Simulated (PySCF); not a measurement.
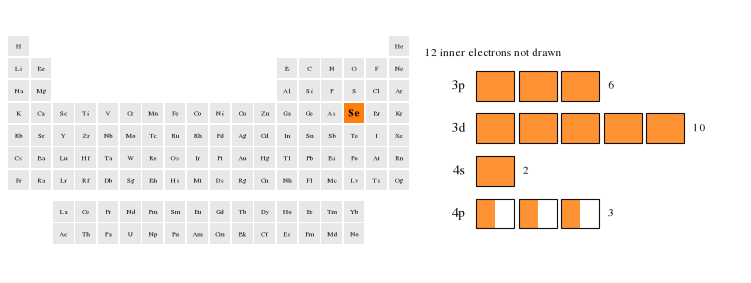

Left, the place of selenium in the periodic table; right, the outer shells of the nominal configuration: a box for each of the 2l + 1 orbitals, shaded by the share of the shell that is filled, with the electron count at the right.

# Atomic calculation for Se⁺

System: Se⁺, configuration 1s2 2s2 2p6 3s2 3p6 3d10 4s2 4p3, multiplicity 4.
Method: unrestricted HF, dyall-av2z, non-relativistic, point nucleus (PySCF).

Input file:
```python
from pyscf import gto, scf, dft, mp, cc
import basis_set_exchange as bse
mol = gto.M(atom="Se 0 0 0", charge=1, spin=3, symmetry="D2h",
            basis=gto.basis.parse(bse.get_basis("dyall-av2z", elements=["Se"], fmt="nwchem")))
mf = scf.UHF(mol)
mf.irrep_nelec = {'Ag': (6, 6), 'B1g': (1, 1), 'B2g': (1, 1), 'B3g': (1, 1), 'B1u': (3, 2), 'B2u': (3, 2), 'B3u': (3, 2)}
mf.kernel()
```

The script is an equivalent of what the driver set up; the driver started from orbitals of its own, so the log can be shorter than this script's would be, and it computed the properties (radii, ⟨L²⟩, response) afterwards. It held the occupations shell by shell, which the script's counts by irreducible representation don't always enforce.

Hardware: 1 CPU thread, shared host.

The program's output (extracts):
```
damping factor = 0
level_shift factor = 0
DIIS = <class 'pyscf.scf.diis.CDIIS'>
diis_start_cycle = 1
diis_space = 10
diis_damp = 0
SCF conv_tol = 1e-09
SCF conv_tol_grad = None
number electrons alpha = 18  beta = 15
cycle= 1 E= -2399.5299525147  delta_E= -2.51e-09  |g|= 2.31e-05  |ddm|= 0.000163
cycle= 2 E= -2399.52995251503  delta_E= -3.28e-10  |g|= 1.14e-05  |ddm|= 5.55e-05
converged SCF energy = -2399.52995251503  <S^2> = 3.7507919  2S+1 = 4.0003959
```

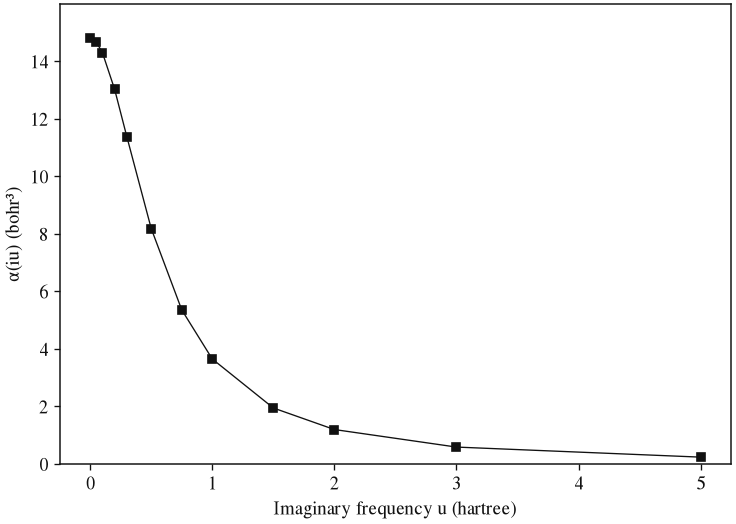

Dipole polarisability at imaginary frequency of Se⁺ ([Ar] 3d¹⁰ 4s² 4p³). Coupled response at the HF level; PySCF, dyall-av2z, non-relativistic, unrestricted single determinants, no spin-orbit coupling. The static dipole polarisability is 14.8 bohr³; α(iu) falls to half of it near u = 0.56 hartree. The Casimir–Polder integral gives C₆ = 92.2 hartree bohr⁶ for two such species.

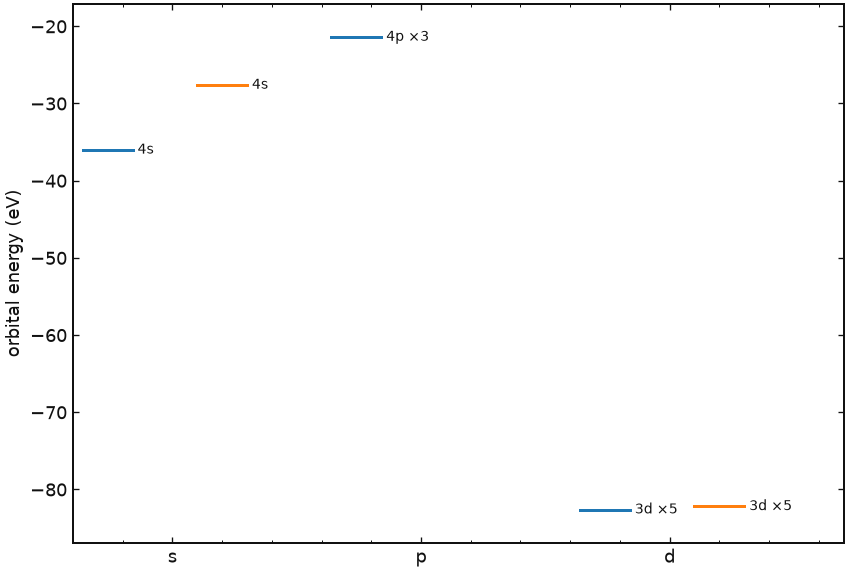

Orbital energies of the mean field, from the top down to −82.6 eV, by angular momentum, α spin at the left of each column and β at the right; ×n counts the orbitals under one label. The highest filled orbital is 4p α at −21.4 eV, the lowest empty one p β at −7.91 eV.

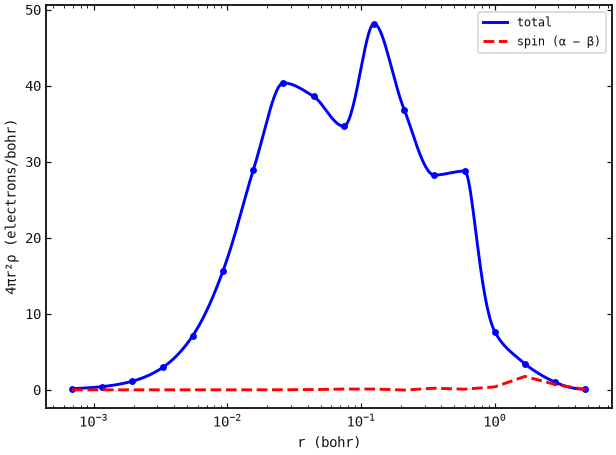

Spherically averaged radial density 4πr²ρ of the mean field and its spin part; markers are the stored points, which are sparse, and the line is a monotone interpolation between them. The largest stored value is 48.2 electrons/bohr at r = 0.13 bohr. Root-mean-square radii of the shells: 2s 0.216, 3s 0.623, 3p 0.640, 3d 0.692, 4s 1.94, 4p 2.29 bohr.

Results in brief:

```tsv
quantity	value
outcome	converged
total energy	−2399.5300 hartree
kinetic energy	2399.5858 hartree
−E/T (1 by the virial theorem at the basis-set limit)	1.0000
⟨S²⟩	3.751
static polarisability	14.8 bohr³
C₆ of the like pair	92.2 hartree bohr⁶
SCF iterations	2
CPU time	6.4 s (integrals apart)
```
